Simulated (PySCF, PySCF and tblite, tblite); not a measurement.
# C6H13Al: a path driven as a shift of bonds, and NMR exchange, part 2 of 2

PySCF and tblite. Atoms count from 0. Earlier steps stand in the parts before.

## 9. Shieldings, start: PBE0/pcSseg-1

Job settings and geometry (Å):

```
{"job": {"kind": "nmr", "xc": "PBE0", "basis": "pcSseg-1", "pop": false}, "charge": 0, "multiplicity": 1}
C      2.167878    -1.610339    -0.175458
C      1.579985    -0.426209    -0.299405
C      1.938472     0.731491     0.581965
C      0.479313    -0.146699    -1.263462
Al    -1.207118     0.157056    -0.189868
C     -2.514049     1.489475    -0.887284
C     -1.476762    -0.879615     1.488337
H      2.939784    -1.790532     0.554399
H      1.905231    -2.442979    -0.806360
H      2.357801     1.547726    -0.006123
H      1.026871     1.106030     1.065029
H      2.655021     0.448724     1.348905
H      0.698146     0.776139    -1.819908
H      0.413512    -0.950949    -2.004075
H     -3.521857     1.306637    -0.500262
H     -2.265669     2.522550    -0.622500
H     -2.583160     1.464701    -1.980562
H     -1.666733    -0.238838     2.356446
H     -0.600939    -1.491548     1.729656
H     -2.330876    -1.562144     1.427494
```

The program printed:

```text
coarse grid: 16200 points
cycle   1  E = -478.2880167872  dE =  3.325e-01  |g| = 6.316e-01  |ddm| = 3.832e+00
cycle   2  E = -478.2682466046  dE =  1.977e-02  |g| = 6.892e-01  |ddm| = 1.152e+00
cycle   3  E = -478.3959946759  dE = -1.277e-01  |g| = 2.034e-02  |ddm| = 6.297e-01
cycle   4  E = -478.3960470506  dE = -5.237e-05  |g| = 1.553e-02  |ddm| = 3.462e-02
cycle   5  E = -478.3961060578  dE = -5.901e-05  |g| = 2.340e-03  |ddm| = 1.415e-02
cycle   6  E = -478.3961071735  dE = -1.116e-06  |g| = 9.466e-04  |ddm| = 2.767e-03
final grid: 148976 points
cycle   7  E = -478.4368466603  dE = -3.342e-05  |g| = 9.601e-03  |ddm| = 2.884e-02
cycle   8  E = -478.4368357273  dE =  1.093e-05  |g| = 1.162e-02  |ddm| = 1.857e-02
cycle   9  E = -478.4368706020  dE = -3.487e-05  |g| = 1.705e-03  |ddm| = 1.065e-02
cycle  10  E = -478.4368713189  dE = -7.169e-07  |g| = 1.901e-04  |ddm| = 1.481e-03
cycle  11  E = -478.4368713273  dE = -8.385e-09  |g| = 5.597e-05  |ddm| = 2.447e-04
cycle  12  E = -478.4368713280  dE = -6.744e-10  |g| = 1.580e-05  |ddm| = 6.907e-05
converged SCF energy = -478.4368713280

GIAO shielding tensors (ppm)
atom      isotropic    diamagn.    paramagn.     s11        s22        s33       span
  0 C       75.430     251.629    -176.199    -23.717    107.783    142.224    165.941
  1 C       32.974     262.546    -229.572    -89.875     24.935    163.863    253.738
  2 C      154.829     249.117     -94.288    134.607    146.105    183.774     49.168
  3 C      152.221     252.947    -100.727    129.658    143.950    183.054     53.397
  4 Al     254.967     798.567    -543.600    198.574    234.045    332.281    133.707
  5 C      191.014     251.690     -60.676    179.522    192.711    200.811     21.289
  6 C      196.903     253.445     -56.541    183.457    198.738    208.515     25.058
  7 H       26.816      31.014      -4.197     23.568     25.685     31.195      7.627
  8 H       26.858      32.123      -5.265     23.681     25.526     31.366      7.686
  9 H       29.585      29.752      -0.167     26.449     27.519     34.788      8.339
 10 H       30.695      33.131      -2.436     27.184     31.100     33.802      6.618
 11 H       29.643      30.954      -1.311     26.130     27.768     35.032      8.901
 12 H       30.000      32.972      -2.973     27.053     28.870     34.076      7.023
 13 H       29.786      33.440      -3.654     26.035     29.055     34.270      8.235
 14 H       31.645      29.156       2.489     27.142     29.145     38.647     11.505
 15 H       31.793      30.354       1.439     27.957     28.824     38.597     10.640
 16 H       31.656      30.105       1.551     27.454     29.245     38.269     10.816
 17 H       31.999      30.835       1.164     28.266     28.595     39.135     10.869
 18 H       31.153      32.799      -1.645     25.624     30.241     37.595     11.971
 19 H       32.065      30.167       1.898     27.992     28.352     39.852     11.861
```

Run time: 27 s. Hardware: 1 thread of Arm Neoverse V1, shared host; peak memory 0.89 GiB.

This run: HOMO -6.36 eV, LUMO -0.71 eV; dipole 0.78 D.

## 10. Shieldings, saddle of leg 1: PBE0/pcSseg-1

Job settings and geometry (Å):

```
{"job": {"kind": "nmr", "xc": "PBE0", "basis": "pcSseg-1", "pop": false}, "charge": 0, "multiplicity": 1}
C      1.185537    -0.556386     0.990689
C      1.351917     0.000722    -0.302261
C      1.898074     1.381193    -0.444869
C      0.662017    -0.583488    -1.380437
Al    -0.839361    -0.284023     0.222488
C     -1.584116     1.558267     0.310180
C     -1.836353    -1.982069     0.463850
H      1.748778    -0.097690     1.794806
H      1.233432    -1.643696     1.037472
H      2.923665     1.318663    -0.811860
H      1.320675     1.956102    -1.167252
H      1.910946     1.903777     0.509324
H      0.804686    -0.144987    -2.360095
H      0.656007    -1.670951    -1.411758
H     -2.598770     1.534123     0.717309
H     -1.005564     2.235075     0.945960
H     -1.655784     2.039913    -0.669838
H     -2.254226    -2.047226     1.472222
H     -1.235114    -2.881137     0.305620
H     -2.686446    -2.036183    -0.221550
```

The program printed:

```text
coarse grid: 16200 points
cycle   1  E = -478.2994218289  dE =  4.735e-01  |g| = 6.139e-01  |ddm| = 3.828e+00
cycle   2  E = -478.2758422073  dE =  2.358e-02  |g| = 6.843e-01  |ddm| = 1.092e+00
cycle   3  E = -478.3991344956  dE = -1.233e-01  |g| = 4.022e-02  |ddm| = 6.035e-01
cycle   4  E = -478.3993821707  dE = -2.477e-04  |g| = 2.713e-02  |ddm| = 6.763e-02
cycle   5  E = -478.3995764025  dE = -1.942e-04  |g| = 4.463e-03  |ddm| = 2.897e-02
cycle   6  E = -478.3995810911  dE = -4.689e-06  |g| = 7.376e-04  |ddm| = 5.168e-03
final grid: 148976 points
cycle   7  E = -478.4402096656  dE = -4.483e-05  |g| = 9.139e-03  |ddm| = 3.032e-02
cycle   8  E = -478.4402027007  dE =  6.965e-06  |g| = 1.056e-02  |ddm| = 1.754e-02
cycle   9  E = -478.4402318670  dE = -2.917e-05  |g| = 7.070e-04  |ddm| = 9.567e-03
cycle  10  E = -478.4402319702  dE = -1.033e-07  |g| = 2.426e-04  |ddm| = 8.286e-04
cycle  11  E = -478.4402319846  dE = -1.432e-08  |g| = 5.980e-05  |ddm| = 2.612e-04
cycle  12  E = -478.4402319853  dE = -7.525e-10  |g| = 2.189e-05  |ddm| = 7.061e-05
converged SCF energy = -478.4402319853

GIAO shielding tensors (ppm)
atom      isotropic    diamagn.    paramagn.     s11        s22        s33       span
  0 C      124.861     256.675    -131.814     73.863    145.517    155.203     81.340
  1 C       -9.553     265.582    -275.135   -123.152    -73.077    167.571    290.723
  2 C      157.118     249.943     -92.825    140.007    145.857    185.490     45.483
  3 C      121.036     256.827    -135.791     62.873    144.479    155.755     92.881
  4 Al     488.679     798.760    -310.081    355.989    357.597    752.451    396.462
  5 C      206.305     252.213     -45.909    199.492    201.740    217.682     18.190
  6 C      198.539     251.386     -52.848    185.975    192.819    216.822     30.847
  7 H       28.547      33.441      -4.894     25.542     27.034     33.066      7.524
  8 H       28.577      33.425      -4.848     24.499     26.764     34.468      9.968
  9 H       29.325      28.339       0.985     25.856     26.476     35.642      9.786
 10 H       29.693      31.862      -2.169     26.430     29.002     33.647      7.216
 11 H       29.839      31.745      -1.906     26.547     28.769     34.201      7.653
 12 H       28.391      33.496      -5.105     25.574     26.767     32.832      7.258
 13 H       28.345      33.472      -5.127     24.370     26.455     34.208      9.838
 14 H       32.503      30.092       2.411     27.398     29.498     40.612     13.215
 15 H       32.425      31.913       0.512     26.902     30.601     39.772     12.869
 16 H       32.203      31.493       0.710     27.039     29.928     39.640     12.601
 17 H       31.717      30.014       1.703     27.199     28.912     39.040     11.841
 18 H       32.570      31.327       1.243     27.205     29.863     40.643     13.438
 19 H       31.747      30.035       1.712     27.207     28.933     39.100     11.894
```

It took 27 s on 1 thread of Arm Neoverse V1, shared host; peak memory 0.89 GiB.

Key values: HOMO -6.60 eV, LUMO -0.86 eV; dipole 1.68 D.

## 11. The path in numbers

Job settings and geometry (Å):

```
{"job": {"smiles": "C=C(C)[CH2][Al]([CH3])[CH3]", "charge": 0, "mult": 1, "motion": "shift", "what": "1,3-shift of an allyl metalloid", "atoms": [4, 3, 0], "drives": [{"terms": [["d", [4, 3], 1], ["d", [4, 0], -1]], "neg": true, "n": 14}], "study": "path", "level": {"kind": "nmr", "xc": "PBE0", "basis": "pcSseg-1"}, "fields": [200, 250, 700], "first": 1, "seed": 252, "refine": {"xc": "B3LYP", "basis": "def2-SVP"}, "kind": "path"}, "charge": 0, "multiplicity": 1}
C      2.167878    -1.610339    -0.175458
C      1.579985    -0.426209    -0.299405
C      1.938472     0.731491     0.581965
C      0.479313    -0.146699    -1.263462
Al    -1.207118     0.157056    -0.189868
C     -2.514049     1.489475    -0.887284
C     -1.476762    -0.879615     1.488337
H      2.939784    -1.790532     0.554399
H      1.905231    -2.442979    -0.806360
H      2.357801     1.547726    -0.006123
H      1.026871     1.106030     1.065029
H      2.655021     0.448724     1.348905
H      0.698146     0.776139    -1.819908
H      0.413512    -0.950949    -2.004075
H     -3.521857     1.306637    -0.500262
H     -2.265669     2.522550    -0.622500
H     -2.583160     1.464701    -1.980562
H     -1.666733    -0.238838     2.356446
H     -0.600939    -1.491548     1.729656
H     -2.330876    -1.562144     1.427494
```

The program printed:

```text
stationary points (kcal/mol above the start)
  n  kind          group   xTB      DFT    lowest mode
  0  minimum      C1       0.00     0.00      19.4
  1  saddle       C1       5.08    -2.39    -165.9
  2  minimum      C1       0.00     0.00      19.4

GFN2-xTB energies: T/K, barrier G, reaction G (kcal/mol), k forward, k back (1/s)
 150.00     5.10     0.02   1.14e+05   1.21e+05
 200.00     5.25     0.02   7.64e+06      8e+06
 250.00     5.40     0.02   9.88e+07   1.03e+08
 298.15     5.55     0.02   5.29e+08   5.49e+08
 350.00     5.72     0.02   1.97e+09   2.03e+09
 400.00     5.88     0.02   5.12e+09   5.28e+09
 500.00     6.20     0.03   2.02e+10   2.07e+10

PBE0/pcSseg-1 + D3(BJ) energies: T/K, barrier G, reaction G (kcal/mol), k forward, k back (1/s)
 150.00    -2.37     0.01   8.73e+15   9.09e+15
 200.00    -2.22     0.01   1.11e+15   1.15e+15
 250.00    -2.07     0.02   3.35e+14   3.46e+14
 298.15    -1.92     0.02   1.58e+14   1.63e+14
 350.00    -1.75     0.02   9.07e+13   9.32e+13
 400.00    -1.59     0.02   6.18e+13   6.33e+13
 500.00    -1.26     0.02   3.72e+13    3.8e+13
```

Barriers by level (kcal/mol; entropies in cal/(mol K)). Zero-point and thermal terms come from xTB in every row. ΔG‡ leaves symmetry out; the rate counts one path; effective ΔG‡, where given, is the barrier that would give that rate by Eyring's equation alone:

```
                 level    ΔE‡  with zero-point    ΔH‡   ΔS‡  ΔG‡ (298 K)  ΔE of reaction  k at 298 K (1/s)  effective ΔG‡
              GFN2-xTB   5.08             4.77   4.24  -4.4         5.55            0.00           5.3e+08           5.55
PBE0/pcSseg-1 + D3(BJ)  -2.39            -2.70  -3.23  -4.4        -1.92            0.00                 –              –
```

Where the barrier is not positive, the rates in the log have no meaning.

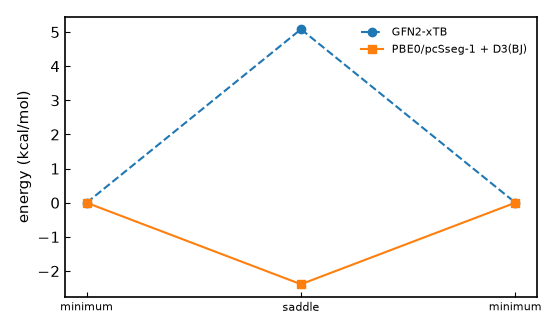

The xTB stationary points, at both levels.

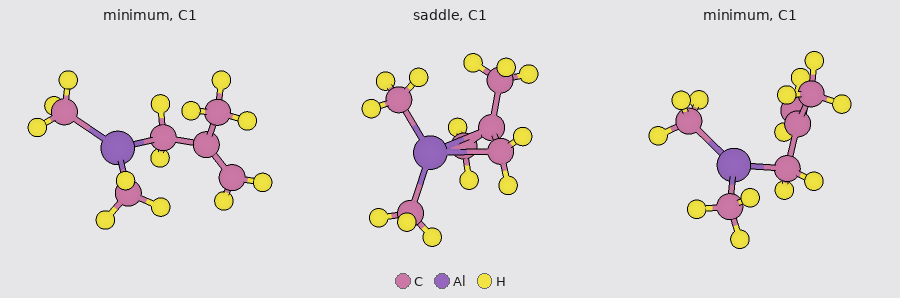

The stationary points in order.

## 12. Nudged elastic band

Job settings and geometry (Å):

```
{"job": {"start": "linear", "steps": 30, "xc": "GFN2-xTB", "basis": "xTB", "kind": "neb"}, "charge": 0, "multiplicity": 1}
C      2.352305    -1.299588     0.261439
C      1.629227    -0.240593    -0.083230
C      1.715189     1.054144     0.666093
C      0.628417    -0.246040    -1.186735
Al    -1.190166    -0.036911    -0.328608
C     -2.498400     1.152913    -1.246373
C     -1.556499    -1.007302     1.370608
H      3.044636    -1.273802     1.086598
H      2.285722    -2.230850    -0.275657
H      2.079667     1.850740     0.017716
H      0.709504     1.337166     1.003777
H      2.369554     0.979154     1.530797
H      0.795238     0.620842    -1.842376
H      0.757608    -1.139437    -1.806597
H     -2.508499     0.986533    -2.329410
H     -3.520944     0.990199    -0.890852
H     -2.287759     2.218579    -1.107017
H     -0.680954    -1.577459     1.699988
H     -2.383102    -1.719905     1.281312
H     -1.825963    -0.337244     2.194466
```

The program printed:

```text
image   E - E0 / eV
  0       0.0000
  1       0.1660
  2       0.6297
  3       1.1827
  4       0.6528
  5       0.1754
  6      -0.0004
```

This input is unsound on purpose: straight-line start of the band.

The run did not converge, so its numbers are no properties of the molecule.

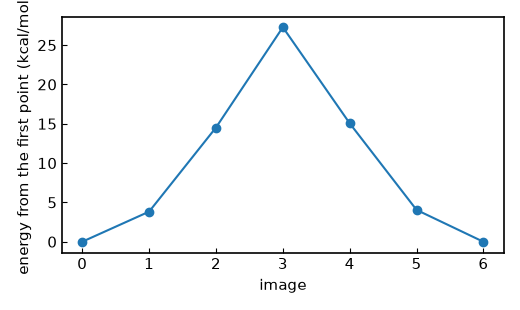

Energy along the band.

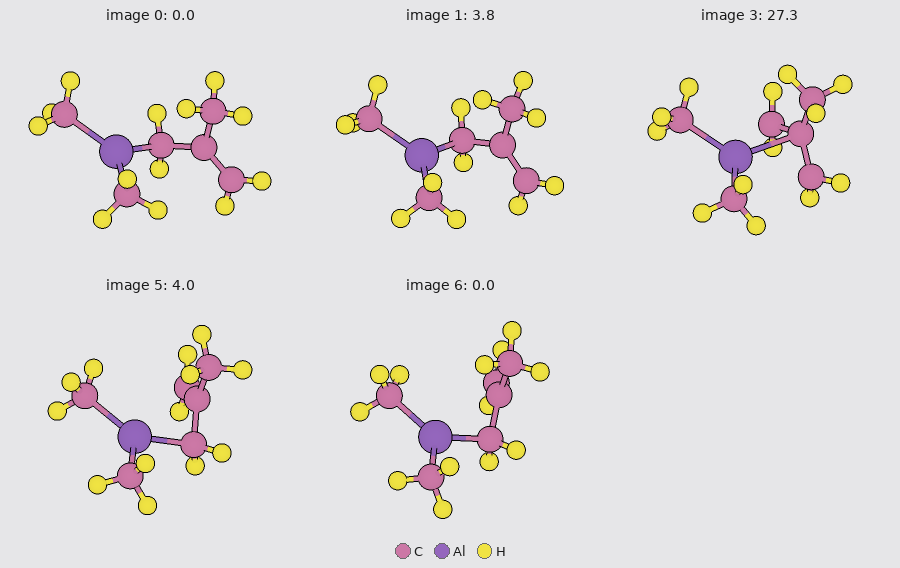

Images along the band, with energies in kcal/mol.

## 13. Results

This closing draws on all 2 parts.

| quantity | value |
| --- | --- |
| barrier (GFN2-xTB) | ΔE‡ 5.1 kcal/mol |
| xTB's saddle at PBE0/pcSseg-1 + D3(BJ) | -2.4 kcal/mol from the start, -2.7 with zero-point energy |
| stages that failed or stayed incomplete | 3 |

In words: On the xTB geometries PBE0/pcSseg-1 + D3(BJ) finds no proper saddle: the saddle lies below the start, so these points are not stationary on its surface, or the level is too crude. No rate or coalescence follows from it. It was not proven that each saddle links the two ends. The DFT refinement failed, so xTB geometries stand.
